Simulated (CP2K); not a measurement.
# C 1s spectrum of 4-vinylpyridine

4-vinylpyridine (C₇H₇N) as a free molecule: its C 1s excitations, computed by linear-response time-dependent DFT in CP2K (PBE with 45 % exact exchange, aug-cc-pVDZ basis) at a relaxed geometry; the core level is corrected by the GW2X method. Each line is drawn as a Gaussian of 0.5 eV full width. Dashed lines mark the ionisation thresholds.

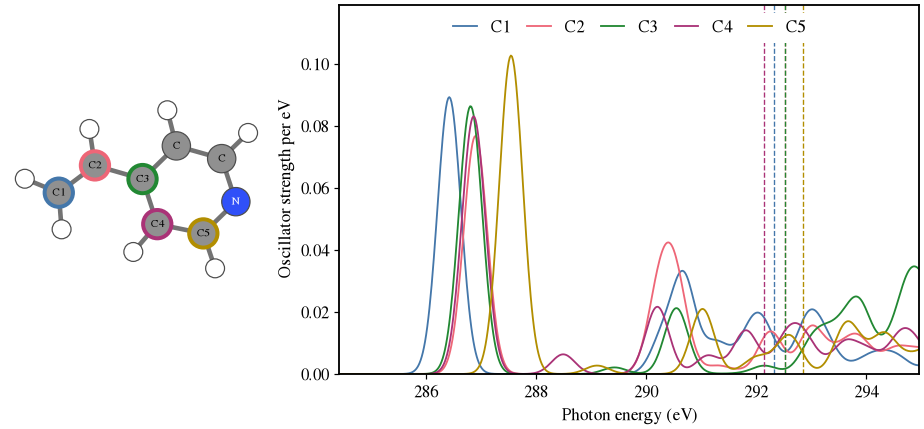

The first maxima lie at 286.4 eV for C1 (bonded to C and two H), 286.8 eV for C3 (bonded to three C), 286.9 eV for C4 (bonded to two C and H), 286.9 eV for C2 (bonded to two C and H) and 287.6 eV for C5 (bonded to C, N and H). The level of C5 is the deepest: its ionisation energy, 292.9 eV, exceeds that of C4 by 0.7 eV. C4 and C5 stand for several atoms each with the same bonds; the curves are for one atom. Against measured spectra such C 1s lines come out up to 2.5 eV too high, by how much varies from molecule to molecule. Vibrations aren't included. Above the threshold the continuum is cut into single lines by the finite basis, so their positions mean little.

Measured cost: 1.9 min on 2 threads of Arm Neoverse N1, shared host (CP2K, core-level spectrum, PBEh(45%), all-electron, C7H7N, 15 atoms, basis aug-cc-pVDZ).
